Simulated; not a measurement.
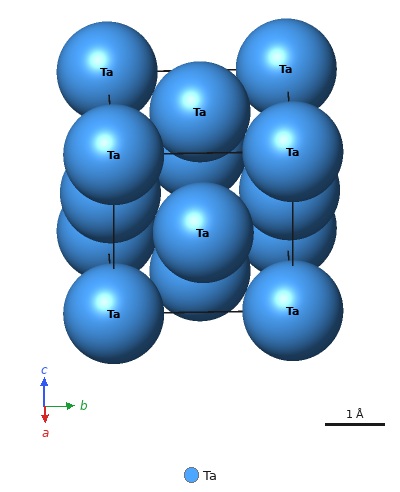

Fig. 1: The input geometry (spheres-only view of the cell 4 times as large as that of the calculation, set on its symmetry axes, seen at an oblique angle). An atom can appear more than once, as a periodic image.

**Run report: Ta, single-point calculation**

The run: single-point calculation of Ta (1 atom in the cell). Method and program: DFT, LDA, plane waves, norm-conserving potentials, no spin polarisation.

The run did not end well.

Input:
```yaml
crystal:
  lattice:
    - [0.0, 1.5262069752, 1.5262069752]
    - [1.5262069752, 0.0, 1.5262069752]
    - [1.5262069752, 1.5262069752, 0.0]
  atoms:
    - { symbol: Ta, position: [0.0, 0.0, 0.0] }
kpoints:
  mp_grid: { grid: [16, 16, 16] }
scf:
  occupations: { method: fermi_dirac, width: 0.1 }
  max_iter: 2
hamiltonian:
  xc: lda
  pseudopotentials: { kind: nc }
output:
  forces: true
  stress: true
  eigenvalues: true
```

Machine: 1 thread of Arm Neoverse V2, 112 GiB of memory available, shared host.

Launch command:
```bash
dft run input.yaml --threads 1 --pin off --max-ram 2048MiB --backend cpu --events-out ev --progress --plain --runs-dir out
```

Log:
```
Engine: dft, aarch64-unknown-linux-gnu
Pseudopotentials: kind: nc
Pseudopotential: Ta, nc, valence charge 13, recommended cutoff 789.130201 eV (normal), Ta.nc.paw (PseudoDojo's, or run here from an input of PseudoDojo's: the run reads no file of this project's for it)
Functional definition: SPW92
  exchange = slater_x
  correlation = pw_c
Crystal: 1 atoms, lattice volume = 7.110 Å³
Basis set: ecut = 789.130201 eV, 339 PW (Γ)
Bands: 11, of which v1, the nominal top of the filled ones, is band 7 counted from 1 (6 counted from 0)
Symmetry: 48 space group operations
Space group: Fm-3m (ITA 225), of the structure as read, at distance tolerance 1.9e-5 Å
k-points: 145 of 4096
Non-local potential: Ta, projectors of the file, l = 0: 2, l = 1: 2, l = 2: 2, l = 3: 2
Initial density: superposition of atomic densities (chi_scale 0.1, normalization cell)
Initial wavefunctions: pseudopotential atomic-orbital guess
Functional: x = slater, c = lda
iter 1 solved again at ethr=1.58e-3 eV; its pass at ethr=3.10e-3 eV (dr2=2.05e-1 eV) is discarded
SCF iter   1: F=—  HF=-1757.388497 eV  |F-HF|=—  |Δ(HF+E_count)|=         —  Δρ=8.02e-2  dr2=2.07e-1  ethr=1.58e-3  ⟨swp⟩=3.6  Hψ=22847  notcnv=0
preconditioner: auto → none  [metal: Δε(μ)=0.070 eV  Ē_g=35.497 eV  σ=0.100 eV  W_gap=0.17  n_scr=0 (ndim 8)  ℏωp=46.2 eV  f_vac=0.000  D(μ)=0.54/eV (n_scr^D=8)]
SCF iter   2: F=—  HF=-1757.275384 eV  |F-HF|=—  |Δ(HF+E_count)|=   1.13e-1  Δρ=2.77e-2  dr2=2.13e-2  ethr=1.58e-3  ⟨swp⟩=4.4  Hψ=12803  notcnv=0
Error: did not converge after 2 iterations: dr2 = 2.13e-2 (threshold 1.00e-7), under the density mixer `msr1`, which `scf.mixing.algorithm: auto` chose by the deck's other keys (type `scf.mixing.algorithm: msr1` to keep it); raise `scf.max_iter`, which need not help a stalled SCF, or adjust the mixing (`scf.mixing`) or, under a smearing, its width (`scf.occupations.width`, in either direction: another width is another result); this SCF holds its density and magnetisation to the symmetry operations that it keeps, and cannot end on a state that breaks one of them: if the state sought breaks one, re-run with `crystal.symmetry.detect: false`, without `crystal.symmetry.time_reversal: true`, on a non-collinear deck whose state breaks time reversal, with `crystal.symmetry.time_reversal: false` beside it (there exact exchange or a DFT+U term alone can polarise the run; a magnetic state wants starting moments), where the deck allows it (that run may end on another state, and need not converge either) — the other mixer that `auto` picks from is left to try (`scf.mixing.algorithm: broyden`); it can need more iterations, either can converge an SCF that the other leaves open, and the two can end on different states; the input reference at `scf.mixing.algorithm` says more, and from which start to try it
```

Outcome:

- outcome: not converged
- space group (tolerance 0.01 Å): Fm-3m (225)
- wall time: 1.4 s
- peak memory: 0.19 GiB

What went wrong:

The input was spoiled on purpose: too few SCF iterations. The cap is below what the field needs. The run did not converge: “did not converge after 2 iterations: dr2 = 2.13e-2 (threshold 1.00e-7), under the density mixer `msr1`, which `scf.mixing.algorithm: auto` chose by the deck's other keys (type `scf.mixing.algorithm: msr1` to keep it) …” Its last values are not results.
